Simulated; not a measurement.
System: C2H9InSi···HCl.

Input

```
crystal:
  periodic: [false, false, false]
  atoms:
    - { symbol: In, position_ang: [0.005199, 0.792501, -0.547619] }
    - { symbol: Cl, position_ang: [-0.016239, -0.082792, 2.979165] }
    - { symbol: C, position_ang: [1.903619, -0.113364, -1.156284] }
    - { symbol: H, position_ang: [1.807408, -1.214375, -1.244343] }
    - { symbol: H, position_ang: [2.183478, 0.294564, -2.151739] }
    - { symbol: H, position_ang: [2.715374, 0.130734, -0.443199] }
    - { symbol: C, position_ang: [-1.905905, -0.064968, -1.181662] }
    - { symbol: H, position_ang: [-1.98943, -1.1066, -0.806808] }
    - { symbol: H, position_ang: [-2.762502, 0.527244, -0.804901] }
    - { symbol: H, position_ang: [-1.94738, -0.094187, -2.290053] }
    - { symbol: Si, position_ang: [0.062314, 2.980387, 0.761225] }
    - { symbol: H, position_ang: [0.637728, 2.731059, 2.156606] }
    - { symbol: H, position_ang: [0.967637, 4.048738, 0.192418] }
    - { symbol: H, position_ang: [-1.274691, 3.628657, 1.025961] }
    - { symbol: H, position_ang: [0.259892, 1.213902, 2.741132] }
basis:
  gaussian: { orbitals: def2-SVP }
hamiltonian:
  xc: pbe
relax:
  f_tol: 0.03
  max_steps: 50
output:
  orbitals: {}
```

Launched as:

```sh
dft run input.yaml --threads 4 --pin off --max-ram 5120MiB --backend cpu --events-out ev --progress --plain --runs-dir out
```

The fields are those of the relaxed geometry.

Core potentials replace the inner electrons of In.

Level of theory: RKS PBE/def2-SVP.

### Predict the electron density and electron localisation function between the atoms.

C–In (2.19 Å): ρ is about 0.6 e/Å³ halfway; the ELF peaks at about 0.90 in the valence shell of C, 0.7 Å from its nucleus, and drops to about 0.15 between the two atoms.
In–Si (2.64 Å): ρ is about 0.42 e/Å³ halfway; the ELF peaks at about 0.95 between the atoms; a shared electron pair.

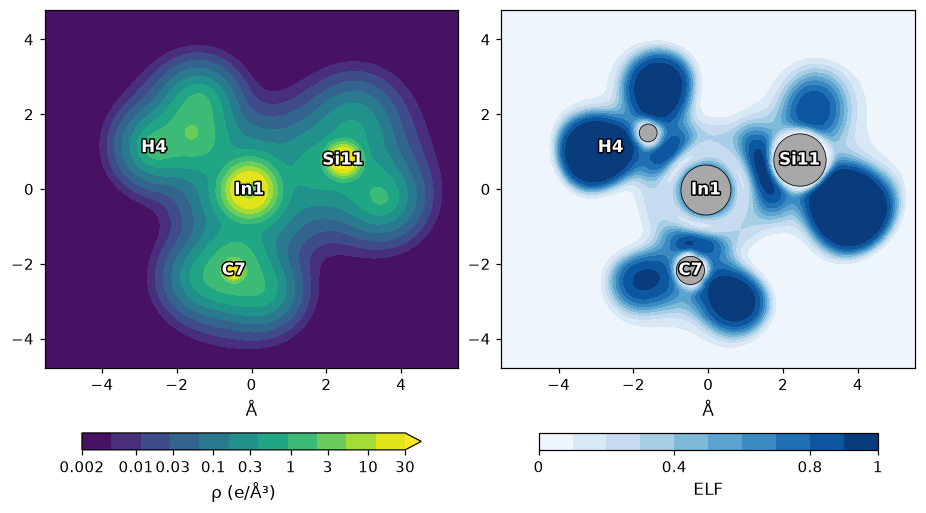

Computed electron density and electron localisation function on the plane of atoms C7, In1 and Si11, in this order. Grey discs cover the atomic cores in the ELF map. 

A run of the PBE/def2-SVP relaxation behind this (15 atoms in its input) took 42 s (wall time) on 4 threads of Arm Neoverse V1, with a peak memory of 0.21 GiB. The host was shared, so the time is rough. The program was a development build.
